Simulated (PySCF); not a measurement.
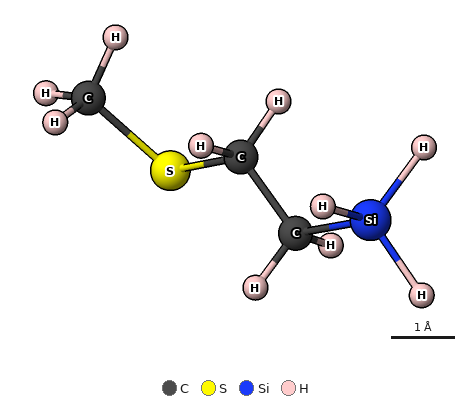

*The structure (ball-and-stick view, seen at a tilt).*

Bond lengths as drawn: C–C 1.52 Å, C–H 1.08 to 1.09 Å, C–S 1.82 to 1.84 Å, C–Si 1.91 Å and H–Si 1.46 Å.

**NMR shielding calculation, with input and output: C3H10SSi**

- system: C3H10SSi, SMILES CSCC[SiH3]
- method: GIAO PBE0/pcSseg-1 NMR shielding, non-relativistic, gas phase (PySCF 2.14.0)

The geometry comes from this level: GFN2-xTB, NEB image 6 of 0 to 8. It belongs to a series of runs on one base structure; here: NEB image 6 of 0 to 8. Figures and captions count atoms from 1; the log counts them from 0 in places.

**Input file**
```
{"job": {"kind": "nmr", "xc": "PBE0", "basis": "pcSseg-1", "pop": false}, "charge": 0, "multiplicity": 1}
C     -2.913100    -0.451800    -0.102100
S     -1.692700     0.121500     1.115100
C     -0.151300    -0.236900     0.178500
C      0.994600     0.641600     0.637300
Si     2.612900     0.269700    -0.297400
H     -2.913700     0.217100    -0.959100
H     -3.880900    -0.428200     0.386800
H     -2.675000    -1.467500    -0.406100
H      0.077200    -1.293300     0.325600
H     -0.383900    -0.063500    -0.871600
H      0.711300     1.687300     0.505800
H      1.147200     0.497600     1.708000
H      2.416200     0.506200    -1.729500
H      3.675900     1.141400     0.200500
H      2.971000    -1.133200    -0.080800
```

The first line tells a small driver script what to run in PySCF; the rest is the geometry in Å.

Launch command:
```bash
OMP_NUM_THREADS=1 python <driver script> task.json out
```

**Log**
```
coarse grid: 12712 points
cycle   1  E = -807.4946092598  dE =  1.301e-01  |g| = 3.032e-01  |ddm| = 3.319e+00
cycle   2  E = -807.4951621321  dE = -5.529e-04  |g| = 3.103e-01  |ddm| = 6.392e-01
cycle   3  E = -807.5202884239  dE = -2.513e-02  |g| = 3.889e-02  |ddm| = 3.111e-01
cycle   4  E = -807.5206142028  dE = -3.258e-04  |g| = 1.893e-02  |ddm| = 6.426e-02
cycle   5  E = -807.5207048548  dE = -9.065e-05  |g| = 4.115e-03  |ddm| = 2.444e-02
cycle   6  E = -807.5207086214  dE = -3.767e-06  |g| = 1.512e-03  |ddm| = 4.639e-03
final grid: 111016 points
cycle   7  E = -807.5525655966  dE = -1.984e-05  |g| = 8.817e-03  |ddm| = 2.265e-02
cycle   8  E = -807.5525536992  dE =  1.190e-05  |g| = 1.113e-02  |ddm| = 1.654e-02
cycle   9  E = -807.5525847167  dE = -3.102e-05  |g| = 4.107e-04  |ddm| = 9.780e-03
cycle  10  E = -807.5525847558  dE = -3.911e-08  |g| = 1.777e-04  |ddm| = 6.851e-04
cycle  11  E = -807.5525847635  dE = -7.751e-09  |g| = 4.593e-05  |ddm| = 1.848e-04
cycle  12  E = -807.5525847641  dE = -5.325e-10  |g| = 1.006e-05  |ddm| = 5.652e-05
```

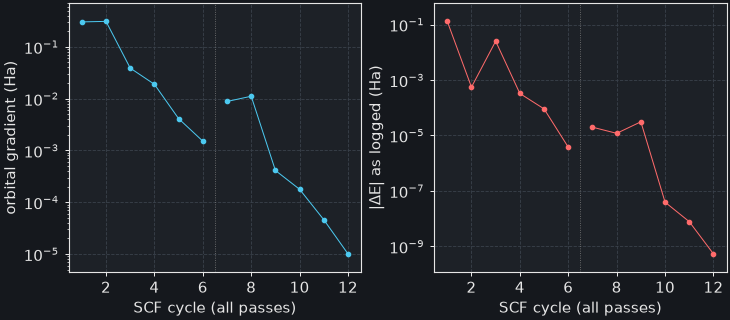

*Convergence of the self-consistent field: orbital gradient and size of the energy change against the SCF cycle. The dotted line marks the change from a coarse to the final integration grid.*

The first 6 cycles use a coarse grid, the final grid takes over at cycle 7, and the field converges after 12 cycles in all.

```
converged SCF energy = -807.5525847641

GIAO shielding tensors (ppm)
atom      isotropic    diamagn.    paramagn.     s11        s22        s33       span
  0 C      164.696     250.897     -86.201    145.345    163.042    185.702     40.357
  1 S      536.209    1057.007    -520.798    367.376    447.988    793.265    425.889
  2 C      147.320     252.191    -104.871    115.667    153.015    173.277     57.611
  3 C      175.877     251.024     -75.147    162.988    173.084    191.559     28.572
  4 Si     420.499     879.105    -458.606    392.882    400.523    468.091     75.209
  5 H       29.381      30.562      -1.180     23.952     27.840     36.352     12.400
  6 H       29.845      28.459       1.386     24.720     26.541     38.274     13.554
  7 H       29.638      30.355      -0.717     24.562     27.655     36.695     12.133
  8 H       28.684      33.052      -4.368     22.453     29.826     33.771     11.317
  9 H       29.851      34.464      -4.612     23.922     31.656     33.975     10.053
 10 H       30.644      31.170      -0.526     25.502     30.258     36.172     10.670
 11 H       30.799      30.840      -0.042     25.430     30.431     36.535     11.105
 12 H       27.955      28.852      -0.897     24.536     26.446     32.881      8.345
 13 H       27.750      28.075      -0.325     24.288     25.334     33.627      9.338
 14 H       27.940      28.753      -0.813     24.509     26.346     32.963      8.454
```

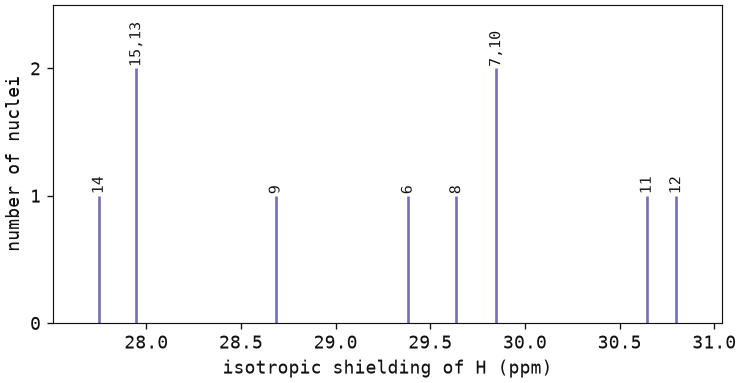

*Isotropic shieldings of the hydrogen nuclei in this fixed geometry, labelled by atom number; shielding grows to the right, so chemical shift grows to the left.*

The least shielded is H14 (27.7 ppm), the most shielded H12 (30.8 ppm).

**Summary**

- outcome: converged
- total energy: −807.552585 hartree
- HOMO: −6.26 eV
- LUMO: 0.56 eV
- dipole moment: 1.40 D
- isotropic shielding, C: 147.3 to 175.9 ppm
- isotropic shielding, S: 536.2 ppm
- isotropic shielding, Si: 420.5 ppm
- isotropic shielding, H: 27.7 to 30.8 ppm
- hardware: 1 CPU thread, shared host
- wall time: 37 s
- peak memory: 0.74 GiB

Hardware: one thread of Intel Xeon at 2.5 GHz. The machine was shared with other jobs.
